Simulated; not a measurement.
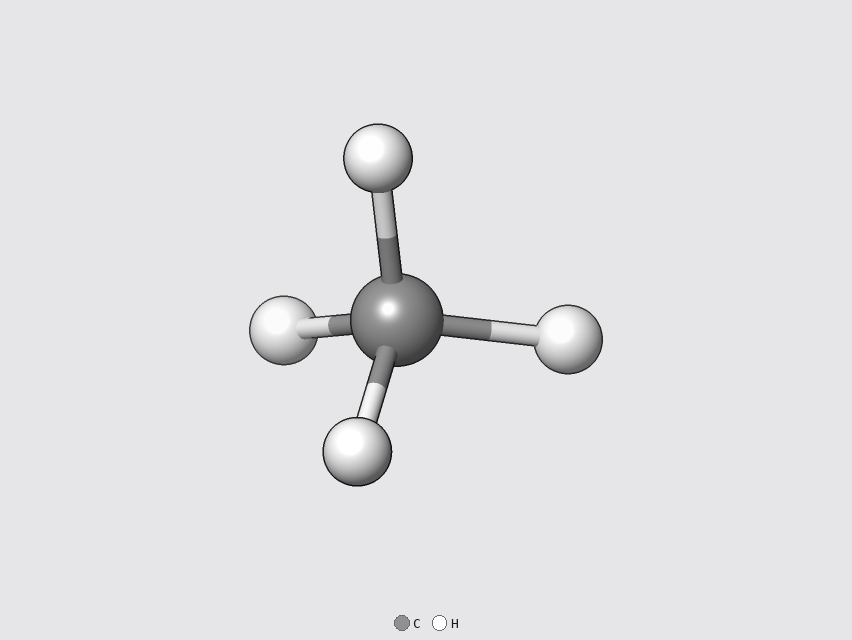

The picture shows a molecular structure as a ball-and-stick model. Every bond is drawn as one stick, whatever its order.

The geometry was computed by an optimisation with PBE0-D4/def2-TZVP.

Identify the structure.

Formula CH₄. This geometry has Td symmetry. Coordination: 1 C tetrahedral.

The parts below concern this one geometry. Atoms keep their numbers from picture to picture.

## Vibrations

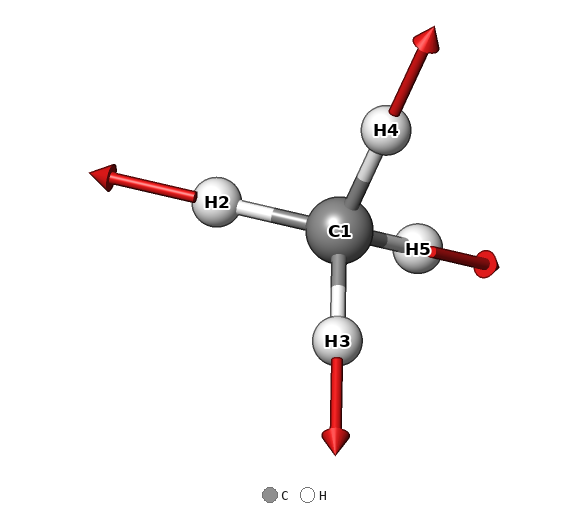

The arrows show one normal mode. Harmonic vibrations computed with RKS PBE0-D4/def2-TZVP at a stationary point of the same level.

What kind of motion is it?

Mostly in-phase stretching of 4 C–H bonds.

At what wavenumber does it lie?

3047 cm⁻¹; it is mode 6 of 9 counted from the lowest.

## Thermal motion

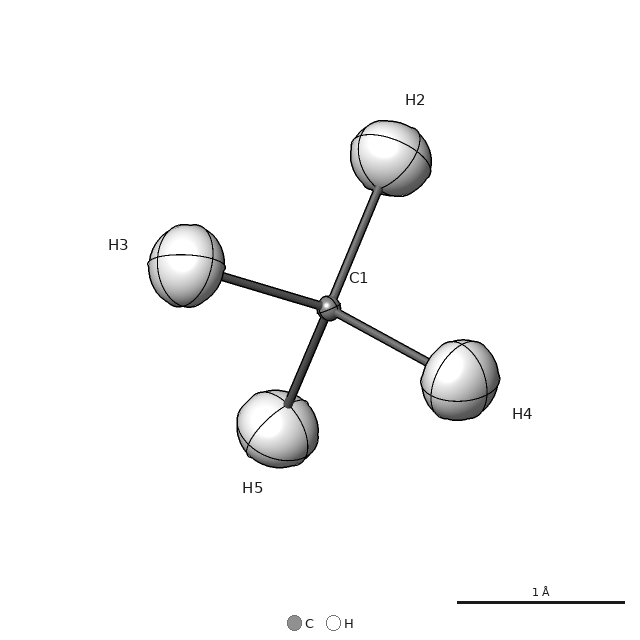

Displacement ellipsoids at the 50 % level, enlarged 2 times, from the internal vibrations of the free molecule (harmonic, no overall translation or rotation; no half-axis is drawn under 0.075 Å). Vibrations computed with RKS PBE0-D4/def2-TZVP. Temperature: 298 K.

Give the displacement parameters, one line for each set of equivalent atoms.

```tsv
atom	U_eq (Å²)	rms amplitudes (Å)
C1	0.00021	0.014, 0.014, 0.014
H2, H3, H4, H5	0.0061	0.071, 0.082, 0.082
```

## Charges

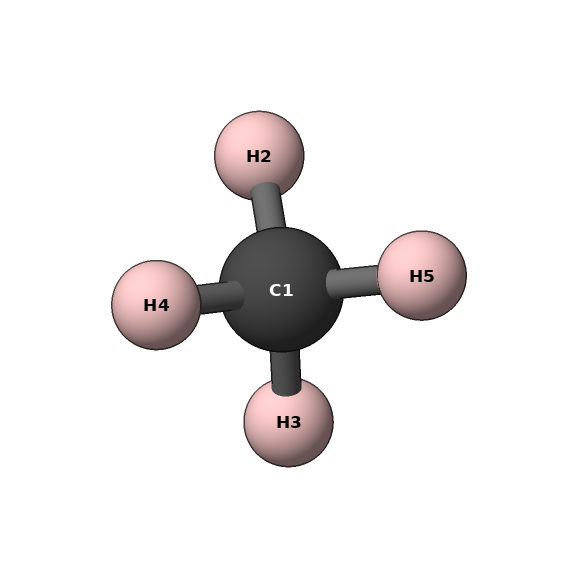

The questions are on Mulliken charges. Properties computed with RKS PBE0-D4/def2-TZVP.

List the Mulliken charges.

```
atom  value (e)
  C1      −0.53
  H2       0.13
  H3       0.13
  H4       0.13
  H5       0.13
```

Mulliken values depend strongly on the basis set and can even reverse the polarity of a bond.

Wall-clock times with 5 atoms in the input: PBE0-D4/def2-TZVP relaxation, 0.6 s; PBE0-D4/def2-TZVP vibrational analysis, 0.9 s. They ran on 8 threads of Arm Neoverse V2. Launch command: `dft run in.yaml --threads 8 --pin off --events-out ev --progress --plain --max-ram 19148MiB`. This isn't a like-for-like benchmark. The hosts were shared with other jobs. The program was a development build.
